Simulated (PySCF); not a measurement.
C5H8OS (SMILES CO[C@H]1CC=CS1)

Input

```
{"job": {"kind": "nmr", "xc": "PBE0", "basis": "pcSseg-1", "pop": false}, "charge": 0, "multiplicity": 1}
C     -2.413300    -0.451800    -0.151600
O     -1.080300    -0.566700    -0.588900
C     -0.131000    -0.374500     0.401200
C      1.254200    -0.698800    -0.167800
C      2.000400     0.582200    -0.370500
C      1.441100     1.667200     0.140600
S     -0.079700     1.404700     0.958500
H     -3.039400    -0.624700    -1.023600
H     -2.606700     0.548800     0.250700
H     -2.637400    -1.195700     0.622500
H     -0.378800    -0.958600     1.298700
H      1.805000    -1.357200     0.508800
H      1.112200    -1.221800    -1.116000
H      2.936200     0.581300    -0.901800
H      1.813000     2.673600     0.117300
```

Run with:

```sh
OMP_NUM_THREADS=1 python probes_run.py task.json out
```

Geometry: GFN2-xTB, NEB image 0 of 0 to 8.

Theory: PySCF 2.14.0, PBE0/pcSseg-1, SCF density, gas phase, non-relativistic.

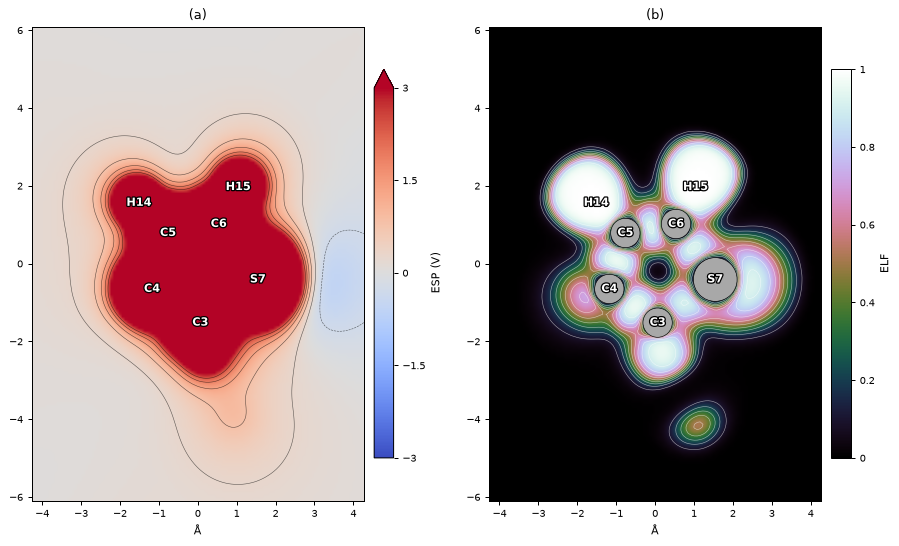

Figure 1. (a) molecular electrostatic potential; (b) electron localisation function on the plane of atoms C5, C6 and S7. Grey discs cover the atomic cores in the ELF map.

**Interpret the plot.**

The section cuts through C, S and H sites. C–C (1.32 Å): the ELF peaks at about 0.90 between the atoms; a multiple bond. C–S (1.75 Å): the ELF peaks at about 0.90 between the atoms: a shared electron pair. C–H (1.07 Å): the ELF climbs to about 1 towards the hydrogen, as it does in any bond to H; an ordinary covalent bond to hydrogen. C–C (1.50 Å): the ELF peaks at about 0.95 between the atoms, as expected for localised, covalent bonding. C–S (1.87 Å): the ELF peaks at about 0.90 between the atoms (a covalent bond). The ELF also peaks beside S7, away from the bonds: lone-pair regions. In this plane, outside the dense part of the molecule, the potential is most negative (−0.6 V) near S7.

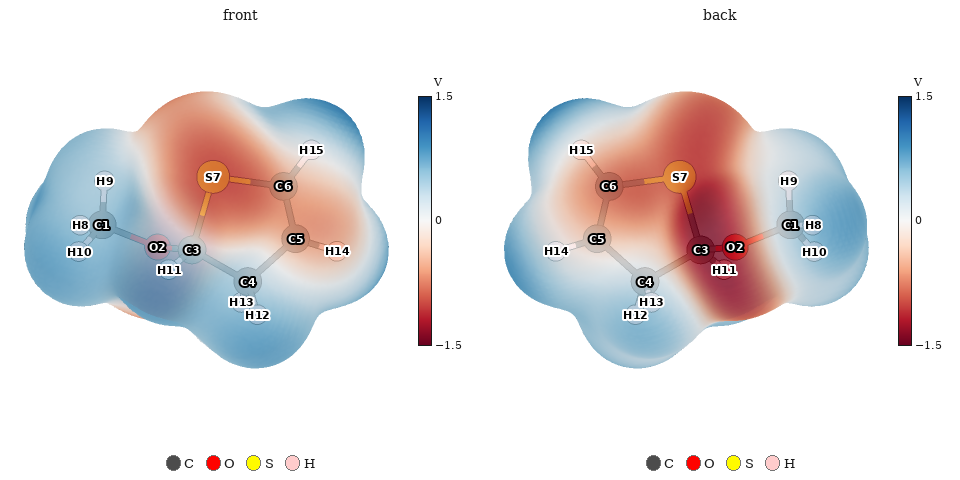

Figure 2. The molecular electrostatic potential painted on the density surface at 0.002 e/bohr³, seen from the front and from behind; the colour scale runs from red (negative) to blue (positive).

**Where is the surface potential most negative and most positive?**

The most negative region (about −1.4 V) lies over O2, the most positive (about +1.0 V) over H15. O2 is a likely acceptor of a hydrogen bond.

**What dipole moment does the calculation give?**

Its dipole moment is 1.14 D.

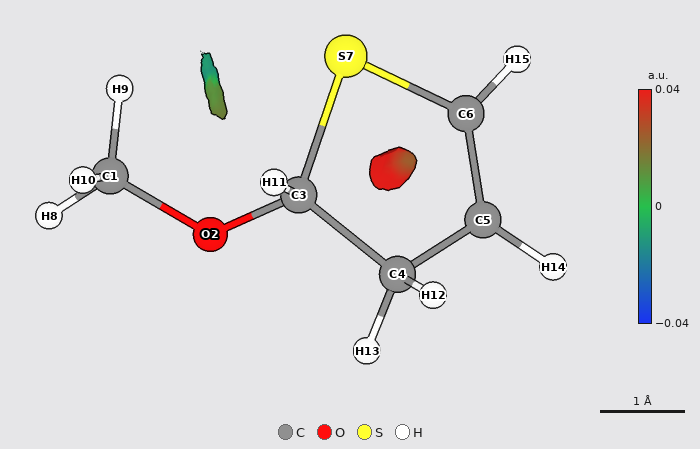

Figure 3. Non-covalent interaction (NCI) plot: the surface where the reduced density gradient is 0.5, for densities under 0.05 a.u., coloured by sign(λ₂)ρ; seen at a tilt.

**What holds or crowds the atoms apart from the covalent bonds?**

- Near H9, C1 and S7: mostly steric crowding (olive to red)
- Inside the ring or cage of C3, C4, C5, C6 and S7: steric crowding (red)

Run time: the PBE0/pcSseg-1 NMR shielding run behind this (15 atoms in its input) took 28 s on one thread of Intel Xeon at 2.8 GHz, with a peak memory of 0.75 GiB. The host was shared with other jobs, which can slow a run.
